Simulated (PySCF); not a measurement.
**C3H11PSSi2: density, localisation and related maps**

```yaml
atoms:
  - { symbol: C, position_ang: [-2.9653, -1.4350, 0.0216] }
  - { symbol: S, position_ang: [-2.4892, 0.1620, -0.7056] }
  - { symbol: C, position_ang: [-0.8043, 0.4043, -0.2426] }
  - { symbol: Si, position_ang: [-0.1818, 2.0901, -0.8489] }
  - { symbol: C, position_ang: [-0.0893, -0.4822, 0.4542] }
  - { symbol: Si, position_ang: [1.6948, -0.2644, 0.9875] }
  - { symbol: P, position_ang: [3.0360, -0.3834, -0.8218] }
  - { symbol: H, position_ang: [-4.0106, -1.5712, -0.2368] }
  - { symbol: H, position_ang: [-2.3694, -2.2330, -0.4117] }
  - { symbol: H, position_ang: [-2.8483, -1.3993, 1.1012] }
  - { symbol: H, position_ang: [-1.1160, 2.5876, -1.8559] }
  - { symbol: H, position_ang: [1.1616, 1.9118, -1.4038] }
  - { symbol: H, position_ang: [-0.1546, 2.9936, 0.3058] }
  - { symbol: H, position_ang: [-0.5475, -1.4148, 0.7621] }
  - { symbol: H, position_ang: [1.9088, 1.0109, 1.6844] }
  - { symbol: H, position_ang: [2.0143, -1.3582, 1.9178] }
  - { symbol: H, position_ang: [3.9158, -1.2946, -0.2680] }
  - { symbol: H, position_ang: [3.8364, 0.6821, -0.4511] }
```

Geometry: GFN2-xTB.

These are results of CAM-B3LYP/def2-SVPD, SCF density, gas phase (PySCF 2.14.0), not measurements.

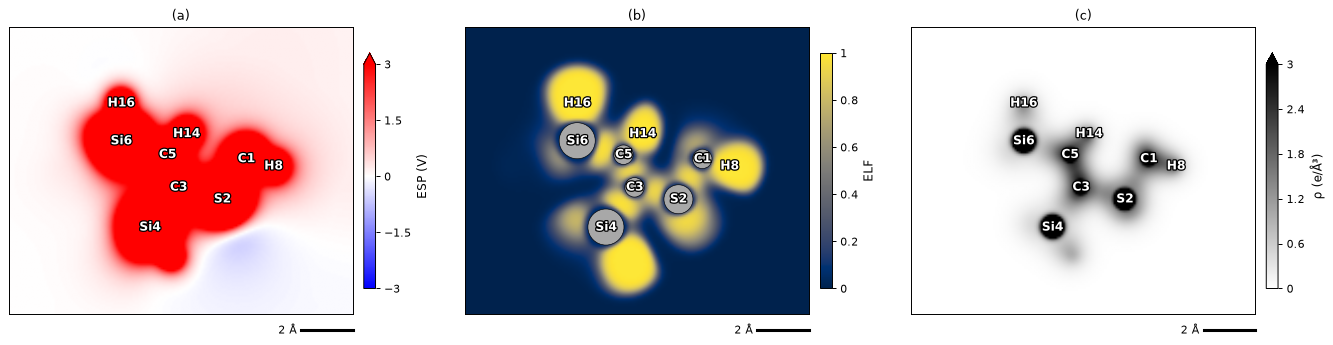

Figure 1. (a) electrostatic potential; (b) electron localisation function; (c) electron density on the plane of atoms S2, C3 and C5. Grey discs cover the atomic cores in the ELF map.

Q: What do the fields say about this system?

A:
- The plane passes through C, S, Si and H nuclei.
- C–C (1.34 Å): the density is about 2.3 e/Å³ at the midpoint; the ELF peaks at about 0.90 between the atoms; a short, multiple covalent bond.
- C–S (1.76 Å): ρ is about 1.4 e/Å³ halfway; the ELF peaks at about 0.90 between the atoms; a covalent bond.
- C–Si (1.87 Å): ρ is about 0.96 e/Å³ halfway; the ELF peaks at about 0.95 between the atoms: a shared electron pair.
- C–H (1.08 Å): the density is about 2 e/Å³ at the midpoint; the ELF climbs to about 1 towards the hydrogen, as it does in any bond to H; an ordinary covalent bond to hydrogen.
- C–S (1.82 Å): the density is about 1.2 e/Å³ at the midpoint; the ELF peaks at about 0.95 between the atoms (localised, covalent bonding).
- The ELF also peaks beside S2, away from the bonds: lone-pair regions.
- In this plane, outside the dense part of the molecule, the potential is most negative (−0.5 V) near S2.

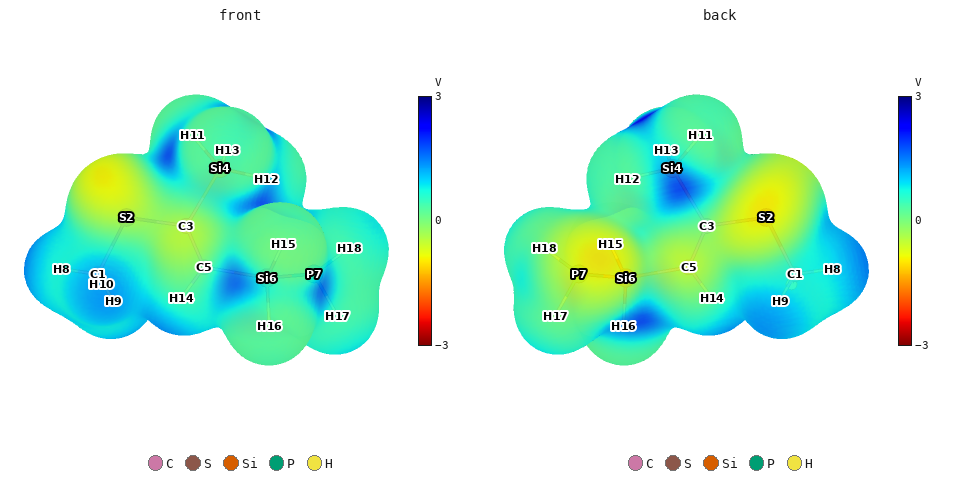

Figure 2. The electrostatic potential painted on the density surface at 0.004 e/bohr³, seen from the front and from behind; the colour scale runs from red (negative) to blue (positive).

Q: Where is the surface potential most negative and most positive?

A: The most negative region (about −1.0 V) lies over S2 and P7, the most positive (about +2.0 V) over Si4.

Q: What dipole moment does the calculation give?

A: Its dipole moment is 1.49 D.

Run time: the TDDFT CAM-B3LYP/def2-SVPD run behind this (18 atoms in its input) took 2.4 min of wall time on one thread of Arm Neoverse N1, with a peak memory of 1.1 GiB. The host was shared with other jobs, which can slow a run.
